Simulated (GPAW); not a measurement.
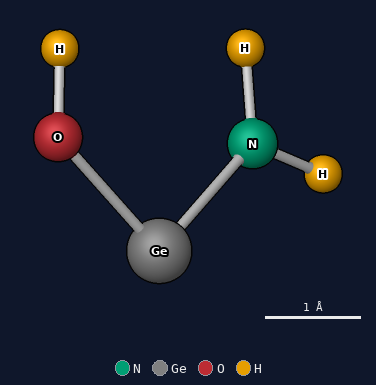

Figure 1. The input geometry (ball-and-stick view, seen at an oblique angle). Sticks mark near contacts.

# Run report: GeNH3O, property calculation

System: GeNH3O.
Method: PBE/real-space grid, RKS, scalar-relativistic datasets (GPAW 26.7.0).

The geometry comes from this level: GFN2-xTB.

Input file (run.py)
```python
import numpy as np
from ase import Atoms
from ase.units import Debye
from gpaw import GPAW

# Structure
mol = Atoms(['N', 'Ge', 'O', 'H', 'H', 'H'],
    positions=[[ -0.796200,   0.047590,  -0.563190],
               [  0.565410,  -1.155820,  -0.322690],
               [  1.481050,  -0.287460,   0.922730],
               [ -1.542260,  -0.092830,  -1.226380],
               [ -0.922260,   0.939740,  -0.106870],
               [  1.214260,   0.548780,   1.296400]])
mol.center(vacuum=4.5)

# DFT calculator
dft = GPAW(mode='fd', maxiter=150, xc='PBE', h=0.18, txt='-')
mol.calc = dft

energy = mol.get_potential_energy()
print(f'Energy = {energy:.5f} eV')
forces = mol.get_forces()
print('Forces (eV/Ang)')
for symbol, f in zip(mol.symbols, forces):
    print(f'{symbol:2} {f[0]:9.4f} {f[1]:9.4f} {f[2]:9.4f}')
dipole = mol.get_dipole_moment() / Debye
print(f'Dipole: {np.linalg.norm(dipole):.3f} D')
homo, lumo = dft.get_homo_lumo()
print(f'HOMO = {homo:.3f} eV')
print(f'LUMO = {lumo:.3f} eV')
print(f'Gap = {lumo - homo:.3f} eV')
```

Machine: 1 thread of Intel Xeon @ 2.50GHz (Skylake/Cascade Lake), 189 GiB of memory available, shared host.

Launched with:
```bash
python3 -u run.py | tee run.out
```

Log
```
__  _  _
 | _ |_)|_||  |
 |__||  | ||/\| - 26.7.0

units:  Angstrom and eV
cores:  1
OpenMP: False

Versions:
  Python: 3.12.14
  ASE:    3.29.0
  Numpy:  2.5.5
  Scipy:  1.18.1
  Libxc:  7.0.0

Input parameters:
  mode=FD(),
  h=0.18,
  maxiter=150,
  xc=XC(name='PBE')

Diagonalizing LCAO Hamiltonian
Converting LCAO to fd mode
        .-----------------------------.
       /|                             |
      / |                             |
     /  |                             |
    /   |                             |
   /    |                             |
  /     |                             |
 *      |                             |
 |      |                             |
 |      |              H              |
 |      |         H    O              |
 |      |         N                   |
 |      |       H   Ge                |
 |      |                             |
 |      .-----------------------------.
 |     /                             /
 |    /                             /
 |   /                             /
 |  /                             /
 | /                             /
 |/                             /
 *-----------------------------*

Atoms  # Å, Bohr magnetons
|   | symbol |        x |        y |        z |    initial magnetic moments |
|---|--------|----------|----------|----------|-----------------------------|
| 0 |      N | 5.246060 | 5.703410 | 5.163190 | ( 0.0000,  0.0000,  0.0000) |
| 1 |     Ge | 6.607670 | 4.500000 | 5.403690 | ( 0.0000,  0.0000,  0.0000) |
| 2 |      O | 7.523310 | 5.368360 | 6.649110 | ( 0.0000,  0.0000,  0.0000) |
| 3 |      H | 4.500000 | 5.562990 | 4.500000 | ( 0.0000,  0.0000,  0.0000) |
| 4 |      H | 5.120000 | 6.595560 | 5.619510 | ( 0.0000,  0.0000,  0.0000) |
| 5 |      H | 7.256520 | 6.204600 | 7.022780 | ( 0.0000,  0.0000,  0.0000) |

Unit cell  # Å
| periodic |         x |         y |         z |   lengths |    angles |
|----------|-----------|-----------|-----------|-----------|-----------|
|       no | 12.023310 |  0.000000 |  0.000000 | 12.023310 | 90.000000 |
|       no |  0.000000 | 11.095560 |  0.000000 | 11.095560 | 90.000000 |
|       no |  0.000000 |  0.000000 | 11.522780 | 11.522780 | 90.000000 |

Number of symmetries: 1
Symmetry operations  # r_c * U_cc + t_c -> r_c
|   | kind |            matrix            |
|---|------|------------------------------|
| 0 |  E   |  1, 0, 0,  0, 1, 0,  0, 0, 1 |

BZ-sampling:
  Number of BZ points: 1
  Number of IBZ points: 1

  Monkhorst-Pack size: [1, 1, 1]
  Monkhorst-Pack shift: [0, 0, 0]

K-points  # in reciprocal-cell coordinates
|   |                                coordinates |     weight |
|---|--------------------------------------------|------------|
| 0 | (  0.00000000,   0.00000000,   0.00000000) | 1.00000000 |

Uniform wave function grid shape: (np.int64(67), np.int64(59), np.int64(63))
Spin-components: 1 (collinear spins)
Bands:           15
Projectors:      24
Spin-degeneracy: 2
Datatype:        float64

  Storage: CPU
  Wave functions: 29_884_680 bytes (29_884_680 per core)

Parallelization:
  kpt:    1
  domain: 1
  band:   1

Density:
  Valence electrons: 18.0
  Components: 1
  Grid points: [68 60 64]
  Charge: 0.0  # |e|

Potential:
  Grid points: [68 60 64]

species:
  N:
    name:    Nitrogen
    Z:       7.0
    valence: 5
    core:    2
    charge:  0.0  # [|e|]
    file:    N.PBE.gz
    compensation charges:
      type: gauss
      rc: 0.18  # [Å]
      lmax: 2
    cutoffs:
      filter: 1.11  # [Å]
      core: 0.96  # [Å]
    projectors
    | kind |    occ | energy [eV] | rcut [Å] |
    |------|--------|-------------|----------|
    |   2s |  2.000 |     -18.583 |    0.603 |
    |   2p |  3.000 |      -7.089 |    0.529 |
    |    s |        |       8.629 |    0.603 |
    |    p |        |      20.123 |    0.529 |
    |    d |        |       0.000 |    0.577 |

    Using partial waves for N as LCAO basis

  Ge:
    name:    Germanium
    Z:       32.0
    valence: 4
    core:    28
    charge:  0.0  # [|e|]
    file:    Ge.PBE.gz
    compensation charges:
      type: gauss
      rc: 0.32  # [Å]
      lmax: 2
    cutoffs:
      filter: 1.77  # [Å]
      core: 3.42  # [Å]
    projectors
    | kind |    occ | energy [eV] | rcut [Å] |
    |------|--------|-------------|----------|
    |   4s |  2.000 |     -11.726 |    1.005 |
    |   4p |  2.000 |      -3.896 |    1.005 |
    |    s |        |      15.485 |    1.005 |
    |    p |        |      23.315 |    1.005 |
    |    d |        |       0.000 |    1.005 |

    Using partial waves for Ge as LCAO basis

  O:
    name:    Oxygen
    Z:       8.0
    valence: 6
    core:    2
    charge:  0.0  # [|e|]
    file:    O.PBE.gz
    compensation charges:
      type: gauss
      rc: 0.21  # [Å]
      lmax: 2
    cutoffs:
      filter: 1.17  # [Å]
      core: 0.83  # [Å]
    projectors
    | kind |    occ | energy [eV] | rcut [Å] |
    |------|--------|-------------|----------|
    |   2s |  2.000 |     -23.961 |    0.688 |
    |   2p |  4.000 |      -9.029 |    0.598 |
    |    s |        |       3.251 |    0.688 |
    |    p |        |      18.182 |    0.598 |
    |    d |        |       0.000 |    0.619 |

    Using partial waves for O as LCAO basis

  H:
    name:    Hydrogen
    Z:       1.0
    valence: 1
    core:    0
    charge:  0.0  # [|e|]
    file:    H.PBE.gz
    compensation charges:
      type: gauss
      rc: 0.15  # [Å]
      lmax: 2
    cutoffs:
      filter: 0.85  # [Å]
      core: 0.53  # [Å]
    projectors
    | kind |    occ | energy [eV] | rcut [Å] |
    |------|--------|-------------|----------|
    |   1s |  1.000 |      -6.494 |    0.476 |
    |    s |        |      20.717 |    0.476 |
    |    p |        |       0.000 |    0.476 |

    Using partial waves for H as LCAO basis

Reference energy: -60657.682145  # eV

eigensolver:
  PPCG
  Converge bands: occupied
  niter=2

density mixing:
  MSR1-Mixer
  Pratt-step length: 0.05
  Maximum mixing coefficient: 0.75
  Old densities: 10
  SVD Regularization: 0.005
  Good broyden scale: 1.0
  Trust region scale: 1.0
  Backstep threshold: 4.0
  History deletion threshold: 6.0
  Fourier metric: weight=20.0, sigma=0.015

occupation numbers:
  # Zero width

FastPoissonSolver using
    Stencil: 6*3+1=19 point O(h^6) finite-difference Laplacian
    FFT axes: []
    FST axes: [np.int64(1), np.int64(2), np.int64(0)]

xc functional:
  name: PBE with 2 nearest neighbor stencil
interpolation: tri-quintic # 5. degree polynomial

Initialization done in: 7.169 s

convergence criteria:
- Maximum [total energy] change in last 3 cyles: 0.0005 eV / valence electron
- Maximum integral of absolute [dens]ity change: 0.0001 electrons / valence electron
- Maximum integral of absolute [eigenst]ate change: 4e-08 eV^2 / valence electron
maximum number of iterations: 150

SCF iterations
|iter     |     time |      energy | eigst |  dens |
|---------|----------|-------------|-------|-------|
|iter:   1| 00:00:10 |  -35.704623 | +1.06 |       |
|iter:   2| 00:00:16 |  -34.461507 | -0.06 | -0.60 |
|iter:   3| 00:00:20 |  -30.914209 | +0.43 | -0.65 |
|iter:   4| 00:00:25 |  -30.839298 | -0.14 | -1.19 |
|iter:   5| 00:00:29 |  -30.826257 | -0.98 | -1.46 |
|iter:   6| 00:00:34 |  -30.817515 | -1.45 | -1.98 |
|iter:   7| 00:00:39 |  -30.817508c| -2.52 | -2.57 |
|iter:   8| 00:00:44 |  -30.817530c| -3.50 | -2.81 |
|iter:   9| 00:00:49 |  -30.817531c| -4.52 | -3.57 |
|iter:  10| 00:00:54 |  -30.817531c| -5.29 | -3.92 |
|iter:  11| 00:00:59 |  -30.817531c| -6.11 | -4.58c|
|iter:  12| 00:01:04 |  -30.817531c| -6.81 | -4.93c|
|iter:  13| 00:01:08 |  -30.817531c| -7.51c| -5.53c|

Converged in 13 steps
SCF loop duration: 60.869 s (4.682 s/step)
Energy contributions relative to reference atoms: (reference = -60657.682145)

Energy contributions:
  Kinetic:          44.584951
  Coulomb:         -47.094626
  Zero:              0.923268
  External:          0.000000
  Xc:              -29.231124
  Entropy:           0.000000
  Spinorbit:         0.000000
  ----------------------------
  Free energy:     -30.817531
  Extrapolated:    -30.817531

dipole moment: (-0.385913, 0.291635, -0.100753)  # |e|*Ang

Fermi level: -4.138
Eigenvalues  # (at kpt = [0.000, 0.000, 0.000])
| band index |      eig [eV] | occ [0-2] |
|------------|---------------|-----------|
|          0 |       -24.343 |     2.000 |
|          1 |       -20.917 |     2.000 |
|          2 |       -13.688 |     2.000 |
|          3 |       -12.005 |     2.000 |
|          4 |       -11.264 |     2.000 |
|          5 |        -7.808 |     2.000 |
|          6 |        -7.749 |     2.000 |
|          7 |        -6.490 |     2.000 |
|          8 |        -6.346 |     2.000 |
|          9 |        -1.930 |     0.000 |
|         10 |        -0.729 |     0.000 |
|         11 |        -0.538 |     0.000 |
|         12 |         0.662 |     0.000 |
|         13 |         0.825 |     0.000 |
|         14 |         1.204 |     0.000 |

Gap: 4.416 eV
Transition (v -> c):
  (s=0, k=0, n=8, [0.00, 0.00, 0.00]) -> (s=0, k=0, n=9, [0.00, 0.00, 0.00])
No difference between direct/indirect transitions
vacuum-level: 0.000  # V
Energy = -30.81753 eV

Forces  # eV/Ang
|        x |        y |        z |
|----------|----------|----------|
| -0.31502 |  0.24864 | -0.08243 |  # N    0
| -0.28604 | -0.75899 | -0.71669 |  # Ge   1
|  1.22825 | -0.34885 |  0.64976 |  # O    2
| -0.25247 | -0.21266 | -0.32529 |  # H    3
|  0.10371 |  0.31546 |  0.27849 |  # H    4
| -0.42141 |  0.79743 |  0.20759 |  # H    5

Force computation time: 0.163  # s
Forces (eV/Ang)
N    -0.3150    0.2486   -0.0824
Ge   -0.2860   -0.7590   -0.7167
O     1.2283   -0.3489    0.6498
H    -0.2525   -0.2127   -0.3253
H     0.1037    0.3155    0.2785
H    -0.4214    0.7974    0.2076
Dipole: 2.373 D
HOMO = -6.346 eV
LUMO = -1.930 eV
Gap = 4.416 eV
```

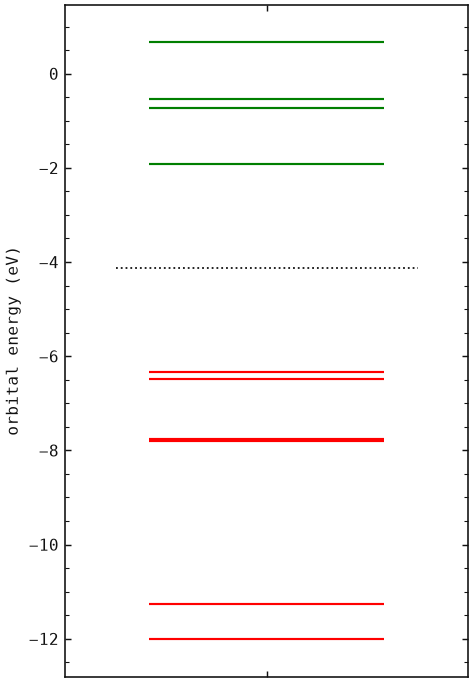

Figure 2. Orbital energies near the frontier; the dotted line parts filled from empty levels, and levels within 0.02 eV of each other stand side by side. Highest filled −6.35 eV, lowest empty −1.93 eV, 4.42 eV apart.

Summary

- outcome: converged
- energy relative to the program's reference atoms: −30.8175 eV
- largest force: 1.433 eV/Å
- HOMO: −6.35 eV
- LUMO: −1.93 eV
- dipole moment: 2.37 D
- wall time: 70 s
- peak memory: 0.66 GiB
